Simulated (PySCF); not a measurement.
## A study: V(CH2)F3 (CH$_{2}$F$_{3}$V)

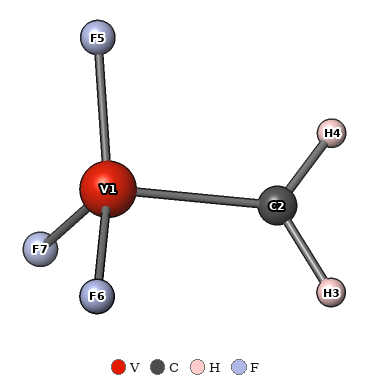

The molecule, with its atoms numbered as below. No frequency check shows the geometry to be a minimum.

Coordinates in Å:

```
V1      -0.0002   -0.0685    0.1596
C2      -0.0290    1.4508   -0.8641
H3       0.8840    1.9375   -1.2264
H4      -0.9476    1.9038   -1.2324
F5      -1.4919    0.0037    0.7393
F6       1.4850    0.0585    0.7491
F7       0.0337   -1.2813   -1.0472
```

Part 1: Bonding charge

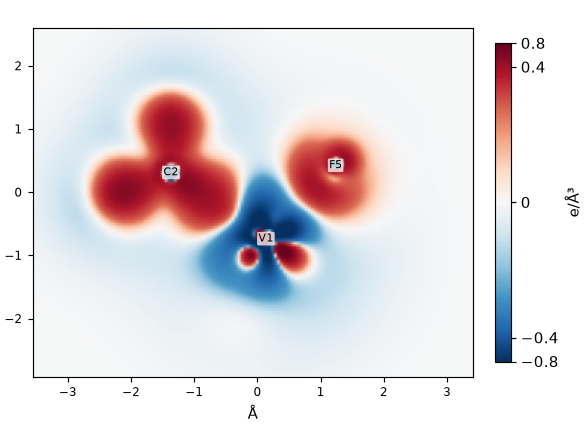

Deformation density (molecule less spherical, spin-averaged free atoms) in the plane of V1, C2 and F5; colour scale in e/Å³, logarithmic beyond ±0.1; red: gain, blue: loss.

Level of theory: B3LYP/def2-SVPD (PySCF), at a geometry from GFN2-xTB. This is a single-reference result, which may miss multireference character in this system.

> How much density has each bond in this plane gained at its critical point, relative to the free atoms?

V1–C2: +0.37 e/Å³ at the bond critical point (bond length 1.83 Å). V1–F5: +0.06 e/Å³ at the bond critical point (bond length 1.60 Å); up to 0.6 Å beside the axis the gain reaches +0.34 e/Å³. In all, 1.8 electrons gather in the regions of gain relative to the promolecule. A small or negative value marks a very polar bond, one between electron-rich atoms, whose free-atom densities already overlap strongly, a long bond to a heavier atom, or a closed-shell contact such as a hydrogen bond.

> Where do the Hirshfeld charges lie?

The highest Hirshfeld charge is on V1 (+0.65 e), the lowest on F7 (−0.25 e).

```
atom  charge (e)
  V1       +0.65
  C2       −0.17
  H3       +0.06
  H4       +0.06
  F5       −0.17
  F6       −0.17
  F7       −0.25
```

Part 2: Bond critical points

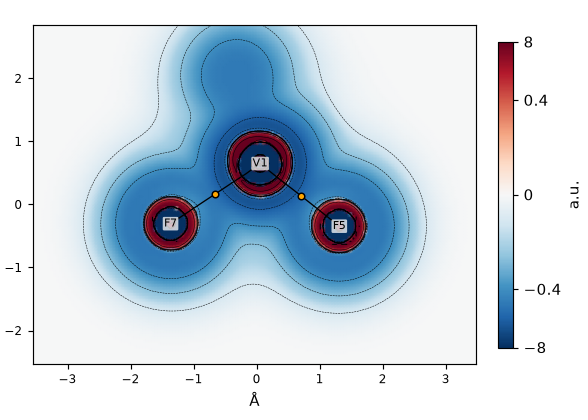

Negative Laplacian of the density (−∇²ρ) in the plane of V1, F5 and F7 (red positive, blue negative, colour scale in a.u., logarithmic beyond ±0.04), with bond paths and bond critical points (dots).

> Sort the bonds in the plane by the sign of ∇²ρ at their critical points.

At none is it concentrated. Depleted (∇²ρ > 0): V1–F5 (+1.50 a.u., H = −0.091); V1–F7 (+1.08 a.u., H = −0.037). A positive Laplacian with negative H is typical of metal–ligand bonds.

Part 3: Electrostatic potential

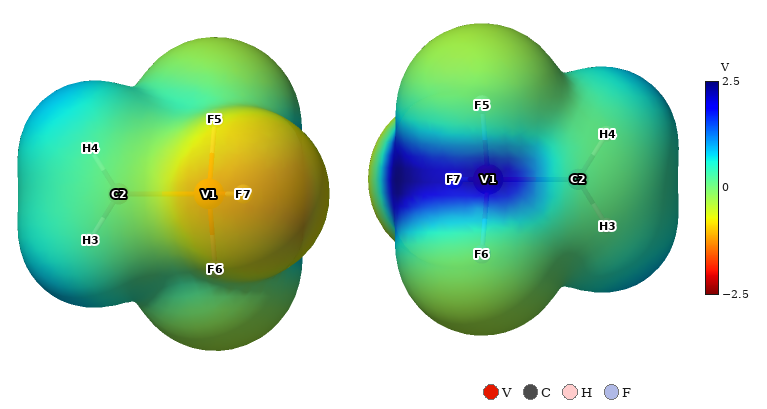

Electrostatic potential on the surface of electron density 0.001 a.u. (back view left, front view right).

> Where are the extremes of the potential on the surface?

Highest: 2.40 V, 1.9 Å from V1. Further maxima include 0.87 V, 1.3 Å from H3, and at like points elsewhere. Lowest: −1.05 V, 1.6 Å from F7. Further minima include −0.34 V, 1.6 Å from F6, and at like points elsewhere; 0.08 V, over C2, off the plane of its three bonds (2.1 Å). The surface is sampled at points, so like sites can differ by a few per cent and only the strongest of them is named.

Part 4: Excited states

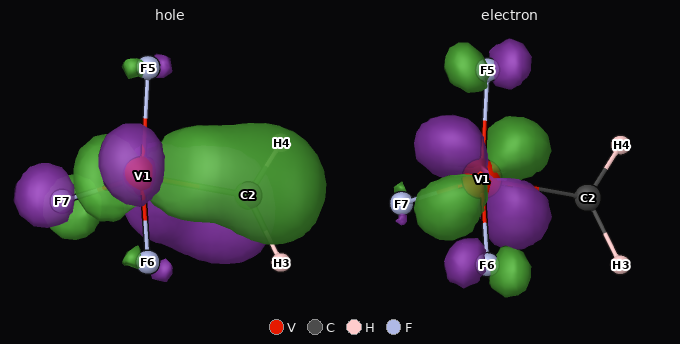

Leading natural transition orbital pair of S₁ (TDA singlet states); the surfaces enclose about 78 % of each orbital's density.

Method: B3LYP/def2-SVPD; geometry: GFN2-xTB; program: PySCF. This is a single-reference result, which may miss multireference character in this system.

> Give its energy and the atoms that hole and electron lie on.

1.75 eV (708 nm), f = 0.001 (very weak), mixed metal–ligand; the leading pair carries 99 %; hole on V1 (44 %), C2 (38 %) and F7 (8 %), electron on V1 (76 %) and F5 and F6 (8 % each); their centroids lie 0.8 Å apart. In canonical orbitals it is mainly HOMO → LUMO (99 %). The HOMO–LUMO gap is 3.73 eV.

The PySCF runs shown took 19 s and 4.5 min on 1 thread of Arm Neoverse V1, on a shared host.
